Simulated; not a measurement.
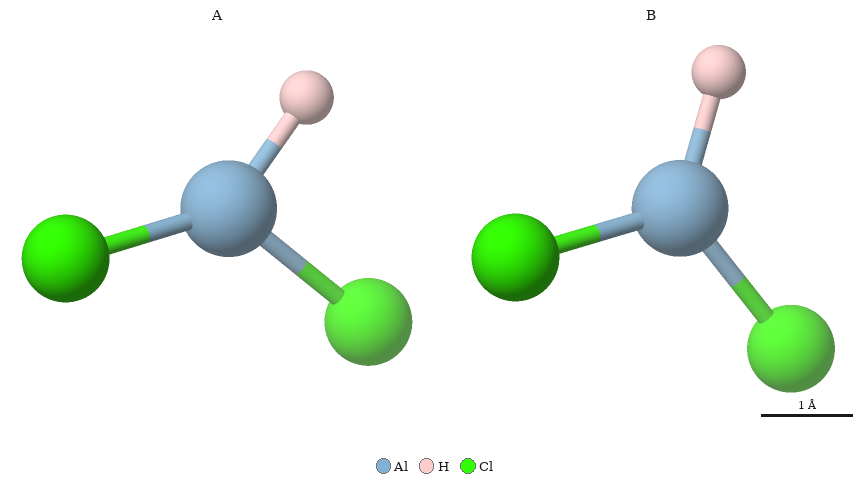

Two geometries of AlHCl2, drawn at one scale. One is the start of a relaxation, the other its converged end. Style: ball-and-stick. Shown at a tilt.

Computed with an electronic-structure code, RKS PBE0-D4/cc-pVDZ. Settings: no spin polarisation; force threshold 0.03 eV/Å; at most 50 steps.

> Which of the two is the end point?

Structure B is the relaxed one. The run was meant to prepare an end point of a later path (reaction) calculation, from a guessed geometry; whether the relaxed structure still is that end point isn't judged here. Over 4 geometry steps the energy falls by 0.545 eV. Largest force component: 1.6 eV/Å at the start, 0.023 eV/Å at the end. The largest move after the best rigid fit is that of the H atom, 0.40 Å. By element the largest moves are H 0.40 Å, Cl 0.33 Å, Al 0.22 Å. Near-neighbour distances that change, for instance: Al–Cl 2.181 → 2.113 Å, Al–H 1.548 → 1.571 Å, Al–Cl 2.098 → 2.115 Å. Among the angles between lasting bonds that change: H–Al–Cl 87.7° → 121.0°, H–Al–Cl 142.6° → 121.2°, Cl–Al–Cl 129.7° → 117.8°.

Time and hardware: the PBE0-D4/cc-pVDZ relaxation behind this (4 atoms in its input) took 11 s of wall time on one thread of AMD EPYC 7R43 (Zen 3), with a peak memory of 0.13 GiB. The host was shared, so the time is rough. The program was a development build.
